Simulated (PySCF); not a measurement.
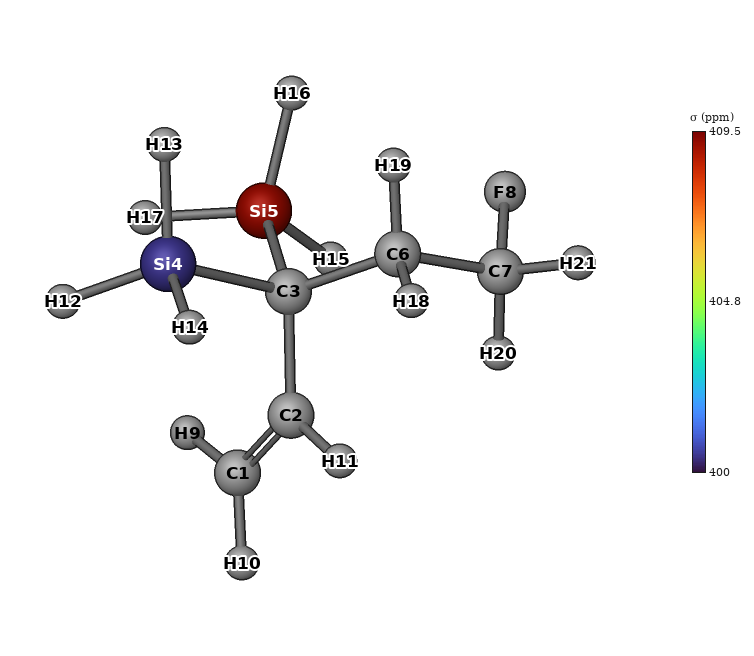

Atoms are coloured by their isotropic NMR shieldings (Si only, the others grey). The geometry was computed by an optimisation with GFN2-xTB. No frequency run is at hand to confirm it as a minimum. Level of theory: GIAO PBE0/pcSseg-1 NMR shielding, non-relativistic, gas phase (PySCF 2.14.0).

List the isotropic NMR shieldings of the Si atoms.

```tsv
atom	σ (ppm)
Si4	400.4
Si5	409.2
```

The geometry is semi-empirical. Around Si such bond lengths and angles can be off by a tenth of an ångström or more and by several degrees, and values that hang on the shape move with them.

The PBE0/pcSseg-1 NMR shielding run behind this (21 atoms in its input) took 87 s of wall time on one thread of Arm Neoverse N1, with a peak memory of 0.89 GiB. The host was shared, so the time is rough.
